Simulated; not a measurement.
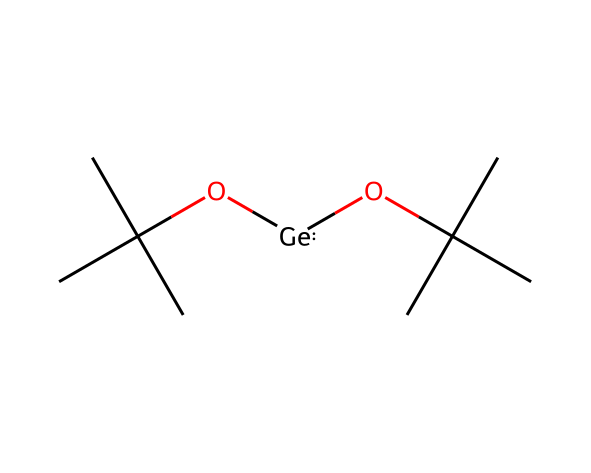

The drawing above gives the connectivity. The geometry was computed by an optimisation with PBE0-D4/def2-TZVP. No frequency run is at hand to confirm it as a minimum.

Describe the 3D structure.

Formula C₈H₁₈GeO₂. Its SMILES string is `CC(C)(C)[O][Ge][O]C(C)(C)C`. Coordination: 8 C tetrahedral; 2 O bent; 1 Ge bent.

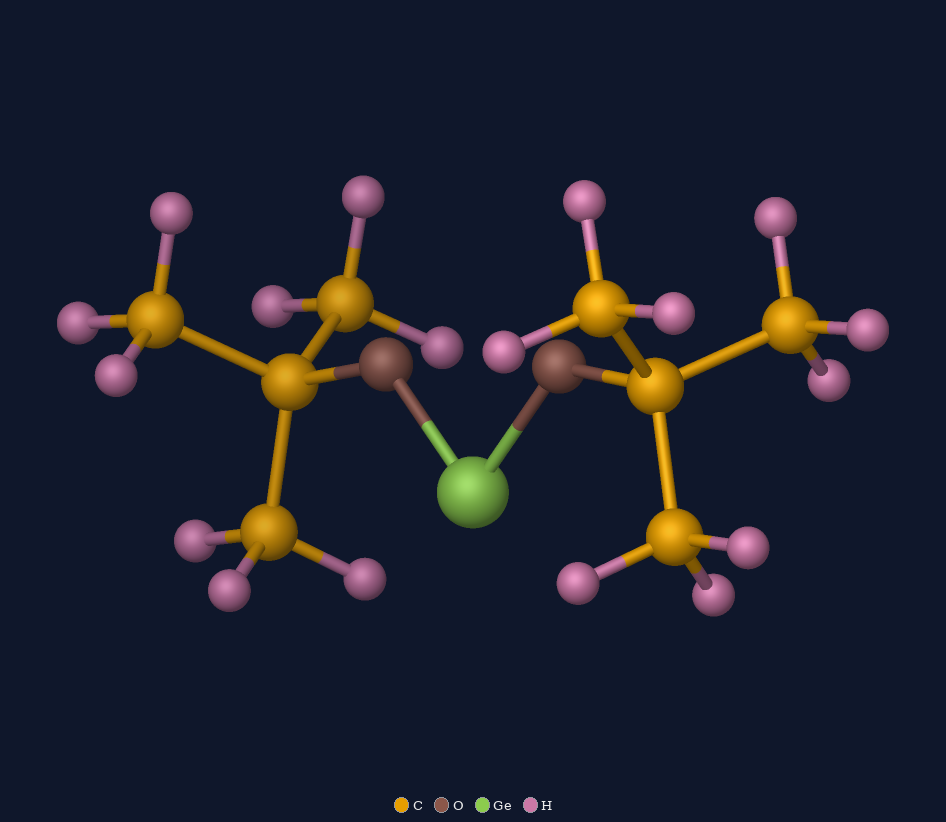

Time and hardware: the PBE0-D4/def2-TZVP relaxation behind this took 22 s of wall time on one NVIDIA H100 GPU, with 11 threads of AMD EPYC 7R13. Shared host; development build.
